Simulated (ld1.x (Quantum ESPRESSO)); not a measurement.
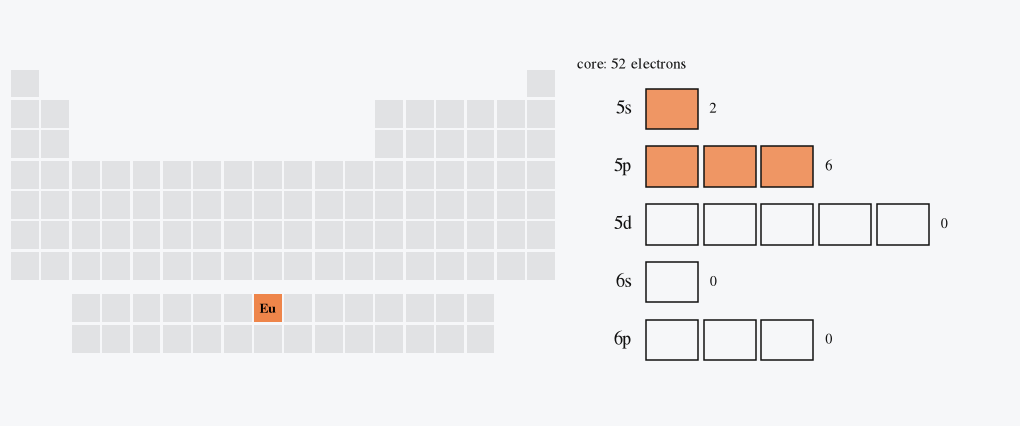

Fig. 1: Left, the place of europium in the periodic table; right, the valence shells of the reference configuration: a box for each of the 2l + 1 orbitals, shaded by the share of the shell that is filled, with the electron count at the right.

# Eu: pseudopotential generation (part 1 of 2)

Europium (Eu, Z = 63), core [Kr] 4d10 4f6, reference valence 5s2 5p6 5d0 6s0 6p0 (an ion of charge +3), valence charge 11. Computed at this level: ultrasoft potential, PBE, scalar-relativistic, made with ld1.x (Quantum ESPRESSO) 7.5.

**Output**
```
     Program LD1 v.7.5
     --------------------------- All-electron run ----------------------------

     Eu
     scalar relativistic calculation

     atomic number is 63.00
     dft =PBE   lsd =0 sic =0 latt =0  beta=0.20 tr2=1.0E-14
     Exchange-correlation= PBE
                           (   1   4   3   4   0   0   0)
     mesh =1261 r(mesh) = 100.16965 a.u. xmin = -7.00 dx = 0.01250
     1 Ry =  13.60569312 eV, c = 137.03599908

     n l     nl                  e(Ry)          e(Ha)          e(eV)
     1 0     1S 1( 2.00)     -3557.5302     -1778.7651    -48402.6643
     2 0     2S 1( 2.00)      -586.1419      -293.0710     -7974.8672
     2 1     2P 1( 6.00)      -522.4441      -261.2221     -7108.2145
     3 0     3S 1( 2.00)      -130.8503       -65.4251     -1780.3089
     3 1     3P 1( 6.00)      -111.0311       -55.5155     -1510.6547
     4 0     4S 1( 2.00)       -27.8535       -13.9267      -378.9659
     4 1     4P 1( 6.00)       -21.3251       -10.6625      -290.1426
     3 2     3D 1(10.00)       -84.5468       -42.2734     -1150.3179
     5 0     5S 1( 2.00)        -5.3567        -2.6783       -72.8810
     5 1     5P 1( 6.00)        -3.7433        -1.8717       -50.9303
     4 2     4D 1(10.00)       -12.2300        -6.1150      -166.3971
     4 3     4F 1( 6.00)        -2.4326        -1.2163       -33.0979
     5 2     5D 1( 0.00)        -1.8064        -0.9032       -24.5771
     6 0     6S 1( 0.00)        -1.6345        -0.8173       -22.2388
     6 1     6P 1( 0.00)        -1.2486        -0.6243       -16.9879

     final scf error:  2.1E-15 reached in  24 iterations

     Etot =  -21685.072764 Ry,  -10842.536382 Ha, -295040.445374 eV

     Ekin =   23234.382942 Ry,   11617.191471 Ha,  316119.884205 eV
     Encl =  -52721.331807 Ry,  -26360.665904 Ha, -717310.261605 eV
     Eh   =    8283.920420 Ry,    4141.960210 Ha,  112708.479087 eV
     Exc  =    -482.044318 Ry,    -241.022159 Ha,   -6558.547062 eV

     normalization and overlap integrals

     s(1S/1S) =  1.000000  <r> =   0.0223  <r2> =    0.0007  r(max) =   0.0142
     s(2S/2S) =  1.000000  <r> =   0.0951  <r2> =    0.0107  r(max) =   0.0806
     s(2P/2P) =  1.000000  <r> =   0.0839  <r2> =    0.0086  r(max) =   0.0652
     s(3S/3S) =  1.000000  <r> =   0.2496  <r2> =    0.0711  r(max) =   0.2275
     s(3P/3P) =  1.000000  <r> =   0.2480  <r2> =    0.0713  r(max) =   0.2247
     s(4S/4S) =  1.000000  <r> =   0.5653  <r2> =    0.3606  r(max) =   0.5256
     s(4P/4P) =  1.000000  <r> =   0.5983  <r2> =    0.4070  r(max) =   0.5526
     s(3D/3D) =  1.000000  <r> =   0.2260  <r2> =    0.0600  r(max) =   0.1839
     s(5S/5S) =  1.000000  <r> =   1.3493  <r2> =    2.0425  r(max) =   1.2145
     s(5P/5P) =  1.000000  <r> =   1.5549  <r2> =    2.7287  r(max) =   1.3763
     s(4D/4D) =  1.000000  <r> =   0.6514  <r2> =    0.4920  r(max) =   0.5737
     s(4F/4F) =  1.000000  <r> =   0.8772  <r2> =    0.9926  r(max) =   0.5882
     s(5D/5D) =  1.000000  <r> =   2.1836  <r2> =    5.4664  r(max) =   1.8347
     s(6S/6S) =  1.000000  <r> =   3.1418  <r2> =   10.9708  r(max) =   2.9135
     s(6P/6P) =  1.000000  <r> =   3.6864  <r2> =   15.1433  r(max) =   3.4276

     ------------------------ End of All-electron run ------------------------

     --------------------- Generating US pseudopotential ---------------------

      Generating local potential from pseudized AE potential:
      Matching radius rcloc =   2.2000
      Enforcing V''(0)=0 (lloc=-2)

      Local pseudo, rcloc= 2.186 Estimated cut-off energy=     6.58 Ry

      Computing core charge for nlcc:

       r > 1.26 : true rho core
       r < 1.26 : rho core = a sin(br)/r    a=   6.84  b=   2.12

      Integrated core pseudo-charge :   5.58

      Wfc   5S  rcut= 1.702  Using Troullier-Martins method
      Wfc-us  5S rcutus= 2.186  Estimated cut-off energy=    11.65 Ry

      Wfc   6S  rcut= 1.702  Using Troullier-Martins method
      Wfc-us  6S rcutus= 2.186  Estimated cut-off energy=    23.71 Ry

      Wfc   5P  rcut= 2.186  Using Troullier-Martins method
      Wfc-us  5P rcutus= 2.477  Estimated cut-off energy=    14.05 Ry

      Wfc   6P  rcut= 2.186  Using Troullier-Martins method
      Wfc-us  6P rcutus= 2.477  Estimated cut-off energy=    26.34 Ry

      Wfc   5D  rcut= 1.660  Using Troullier-Martins method
      Wfc-us  5D rcutus= 2.241  Estimated cut-off energy=    22.73 Ry

      Wfc   5D  rcut= 1.660  Using Troullier-Martins method
      Wfc-us  5D rcutus= 2.241  Estimated cut-off energy=    24.35 Ry

     ------------------- End of pseudopotential generation -------------------

     --------------------------- All-electron run ----------------------------

     Eu
     scalar relativistic calculation

     atomic number is 63.00
     dft =PBE   lsd =0 sic =0 latt =0  beta=0.20 tr2=1.0E-14
     Exchange-correlation= PBE
                           (   1   4   3   4   0   0   0)
     mesh =1261 r(mesh) = 100.16965 a.u. xmin = -7.00 dx = 0.01250
     1 Ry =  13.60569312 eV, c = 137.03599908

     n l     nl                  e(Ry)          e(Ha)          e(eV)
     1 0     1S 1( 2.00)     -3557.5302     -1778.7651    -48402.6643
     2 0     2S 1( 2.00)      -586.1419      -293.0710     -7974.8672
     2 1     2P 1( 6.00)      -522.4441      -261.2221     -7108.2145
     3 0     3S 1( 2.00)      -130.8503       -65.4251     -1780.3089
     3 1     3P 1( 6.00)      -111.0311       -55.5155     -1510.6547
     4 0     4S 1( 2.00)       -27.8535       -13.9267      -378.9659
     4 1     4P 1( 6.00)       -21.3251       -10.6625      -290.1426
     3 2     3D 1(10.00)       -84.5468       -42.2734     -1150.3179
     5 0     5S 1( 2.00)        -5.3567        -2.6783       -72.8810
     5 1     5P 1( 6.00)        -3.7433        -1.8717       -50.9303
     4 2     4D 1(10.00)       -12.2300        -6.1150      -166.3971
     4 3     4F 1( 6.00)        -2.4326        -1.2163       -33.0979
     5 2     5D 1( 0.00)        -1.8064        -0.9032       -24.5771
     6 0     6S 1( 0.00)        -1.6345        -0.8173       -22.2388
     6 1     6P 1( 0.00)        -1.2486        -0.6243       -16.9879

     final scf error:  2.1E-15 reached in  24 iterations

     Etot =  -21685.072764 Ry,  -10842.536382 Ha, -295040.445374 eV

     Ekin =   23234.382942 Ry,   11617.191471 Ha,  316119.884205 eV
     Encl =  -52721.331807 Ry,  -26360.665904 Ha, -717310.261605 eV
     Eh   =    8283.920420 Ry,    4141.960210 Ha,  112708.479087 eV
     Exc  =    -482.044318 Ry,    -241.022159 Ha,   -6558.547062 eV

     normalization and overlap integrals

     s(1S/1S) =  1.000000  <r> =   0.0223  <r2> =    0.0007  r(max) =   0.0142
     s(2S/2S) =  1.000000  <r> =   0.0951  <r2> =    0.0107  r(max) =   0.0806
     s(2P/2P) =  1.000000  <r> =   0.0839  <r2> =    0.0086  r(max) =   0.0652
     s(3S/3S) =  1.000000  <r> =   0.2496  <r2> =    0.0711  r(max) =   0.2275
     s(3P/3P) =  1.000000  <r> =   0.2480  <r2> =    0.0713  r(max) =   0.2247
     s(4S/4S) =  1.000000  <r> =   0.5653  <r2> =    0.3606  r(max) =   0.5256
     s(4P/4P) =  1.000000  <r> =   0.5983  <r2> =    0.4070  r(max) =   0.5526
     s(3D/3D) =  1.000000  <r> =   0.2260  <r2> =    0.0600  r(max) =   0.1839
     s(5S/5S) =  1.000000  <r> =   1.3493  <r2> =    2.0425  r(max) =   1.2145
     s(5P/5P) =  1.000000  <r> =   1.5549  <r2> =    2.7287  r(max) =   1.3763
     s(4D/4D) =  1.000000  <r> =   0.6514  <r2> =    0.4920  r(max) =   0.5737
     s(4F/4F) =  1.000000  <r> =   0.8772  <r2> =    0.9926  r(max) =   0.5882
     s(5D/5D) =  1.000000  <r> =   2.1836  <r2> =    5.4664  r(max) =   1.8347
     s(6S/6S) =  1.000000  <r> =   3.1418  <r2> =   10.9708  r(max) =   2.9135
     s(6P/6P) =  1.000000  <r> =   3.6864  <r2> =   15.1433  r(max) =   3.4276

     ------------------------ End of All-electron run ------------------------

     Computing logarithmic derivative in   2.68622

       Warning: n=3, l=1 expected 1 nodes, found 0
       Setting wfc to zero for this iteration
       (This warning will only be printed once per wavefunction)

     Computing logarithmic derivative in   2.68622
     Computing the partial wave expansion
     R is outside the sphere for l=    0 j= 0.00
     R is outside the sphere for l=    0 j= 0.00
     R is outside the sphere for l=    1 j= 0.00
     R is outside the sphere for l=    1 j= 0.00
     R is outside the sphere for l=    2 j= 0.00
     R is outside the sphere for l=    2 j= 0.00

     ---------------------- Testing the pseudopotential ----------------------

     Eu
     scalar relativistic calculation

     atomic number is 63.00   valence charge is 11.00
     dft =PBE   lsd =0 sic =0 latt =0  beta=0.20 tr2=1.0E-14
     mesh =1261 r(mesh) = 100.16965 xmin = -7.00 dx = 0.01250

     n l     nl             e AE (Ry)        e PS (Ry)    De AE-PS (Ry)
     1 0     5S   1( 2.00)       -5.35666       -5.35665       -0.00000
     2 1     5P   1( 6.00)       -3.74331       -3.74331       -0.00000
     3 2     5D   1( 0.00)       -1.80639       -1.80639        0.00000
     2 0     6S   1( 0.00)       -1.63452       -1.45716       -0.17736  !
     3 1     6P   1( 0.00)       -1.24859       -0.37458       -0.87401  !

     eps = 4.0E-16  iter =  3

     Etot =  -21685.072764 Ry,  -10842.536382 Ha, -295040.445374 eV
     Etotps =   -77.013456 Ry,     -38.506728 Ha,   -1047.821452 eV

     Ekin =      18.197892 Ry,       9.098946 Ha,     247.594932 eV
     Encl =    -109.020002 Ry,     -54.510001 Ha,   -1483.292696 eV
     Ehrt =      38.348638 Ry,      19.174319 Ha,     521.759794 eV
     Ecxc =     -17.269198 Ry,      -8.634599 Ha,    -234.959402 eV
     (Ecc =      -6.967876 Ry,      -3.483938 Ha,     -94.802783 eV)
     Epseu=      -7.270786 Ry,      -3.635393 Ha,     -98.924079 eV

     ---------------------- End of pseudopotential test ----------------------
```

**Output of the test run (extracts)**
```
     ---------------------- Testing the pseudopotential ----------------------

     Eu
     scalar relativistic calculation

     atomic number is 63.00   valence charge is 11.00
     dft =PBE   lsd =0 sic =0 latt =0  beta=0.20 tr2=1.0E-14
     mesh =1261 r(mesh) = 100.16965 xmin = -7.00 dx = 0.01250

     n l     nl             e AE (Ry)        e PS (Ry)    De AE-PS (Ry)
     1 0     5S   1( 2.00)       -5.35666       -5.35665       -0.00000
     2 1     5P   1( 6.00)       -3.74331       -3.74331       -0.00000
     3 2     5D   1( 0.00)       -1.80639       -1.80639        0.00000
     2 0     6S   1( 0.00)       -1.63452       -1.45716       -0.17736  !
     3 1     6P   1( 0.00)       -1.24859       -0.37458       -0.87401  !

     eps = 4.0E-16  iter =  3

     Etot =  -21685.072764 Ry,  -10842.536382 Ha, -295040.445375 eV
     Etotps =   -77.013456 Ry,     -38.506728 Ha,   -1047.821452 eV

     Ekin =      18.197892 Ry,       9.098946 Ha,     247.594932 eV
     Encl =    -109.020002 Ry,     -54.510001 Ha,   -1483.292696 eV
     Ehrt =      38.348638 Ry,      19.174319 Ha,     521.759794 eV
     Ecxc =     -17.269198 Ry,      -8.634599 Ha,    -234.959402 eV
     (Ecc =      -6.967876 Ry,      -3.483938 Ha,     -94.802783 eV)
     Epseu=      -7.270786 Ry,      -3.635393 Ha,     -98.924079 eV

     ---------------------- End of pseudopotential test ----------------------

     ---------------------- Testing the pseudopotential ----------------------

     Eu
     scalar relativistic calculation

     atomic number is 63.00   valence charge is 11.00
     dft =PBE   lsd =0 sic =0 latt =0  beta=0.20 tr2=1.0E-14
     mesh =1261 r(mesh) = 100.16965 xmin = -7.00 dx = 0.01250

     n l     nl             e AE (Ry)        e PS (Ry)    De AE-PS (Ry)
     1 0     5S   1( 2.00)       -3.54433       -3.59182        0.04750  !
     2 1     5P   1( 6.00)       -1.95760       -2.00999        0.05239  !
     3 2     5D   1( 1.00)       -0.19396       -0.24367        0.04971  !
     2 0     6S   1( 2.00)       -0.29836       -0.26822       -0.03014  !
     3 1     6P   1( 0.00)       -0.09807       -0.09807        0.00000

     eps = 6.4E-15  iter = 26

     Etot =  -21687.884905 Ry,  -10843.942453 Ha, -295078.706505 eV
     Etotps =   -79.677351 Ry,     -39.838675 Ha,   -1084.065582 eV
     dEtot_ae =      -2.812141 Ry
     dEtot_ps =      -2.663894 Ry,   Delta E=      -0.148247 Ry

     Ekin =      21.604686 Ry,      10.802343 Ha,     293.946732 eV
     Encl =    -128.579280 Ry,     -64.289640 Ha,   -1749.410228 eV
     Ehrt =      54.506015 Ry,      27.253007 Ha,     741.592107 eV
     Ecxc =     -18.539780 Ry,      -9.269890 Ha,    -252.246560 eV
     (Ecc =      -6.967876 Ry,      -3.483938 Ha,     -94.802783 eV)
     Epseu=      -8.668991 Ry,      -4.334496 Ha,    -117.947633 eV

     ---------------------- End of pseudopotential test ----------------------

     ---------------------- Testing the pseudopotential ----------------------

     Eu
     scalar relativistic calculation

     atomic number is 63.00   valence charge is 11.00
     dft =PBE   lsd =0 sic =0 latt =0  beta=0.20 tr2=1.0E-14
     mesh =1261 r(mesh) = 100.16965 xmin = -7.00 dx = 0.01250

     n l     nl             e AE (Ry)        e PS (Ry)    De AE-PS (Ry)
     1 0     5S   1( 2.00)       -4.00552       -4.01814        0.01262  !
     2 1     5P   1( 6.00)       -2.41815       -2.43603        0.01788  !
     3 2     5D   1( 1.00)       -0.62180       -0.64650        0.02469  !
     2 0     6S   1( 1.00)       -0.67229       -0.60543       -0.06686  !
     3 1     6P   1( 0.00)       -0.41826       -0.41826        0.00000

     eps = 6.0E-15  iter = 24

     Etot =  -21687.403565 Ry,  -10843.701782 Ha, -295072.157539 eV
     Etotps =   -79.242966 Ry,     -39.621483 Ha,   -1078.155483 eV
     dEtot_ae =      -2.330801 Ry
     dEtot_ps =      -2.229510 Ry,   Delta E=      -0.101291 Ry

     Ekin =      21.259452 Ry,      10.629726 Ha,     289.249577 eV
     Encl =    -123.908226 Ry,     -61.954113 Ha,   -1685.857302 eV
     Ehrt =      50.107100 Ry,      25.053550 Ha,     681.741826 eV
     Ecxc =     -18.268646 Ry,      -9.134323 Ha,    -248.557594 eV
     (Ecc =      -6.967876 Ry,      -3.483938 Ha,     -94.802783 eV)
     Epseu=      -8.432646 Ry,      -4.216323 Ha,    -114.731990 eV

     ---------------------- End of pseudopotential test ----------------------
```

(Continued in part 2.) Outcome of the run: generated; the Bessel test doesn't meet the 5s level; ld1.x warns of wrong node counts.

The run behind this took 2.3 s on one thread (processor not recorded).
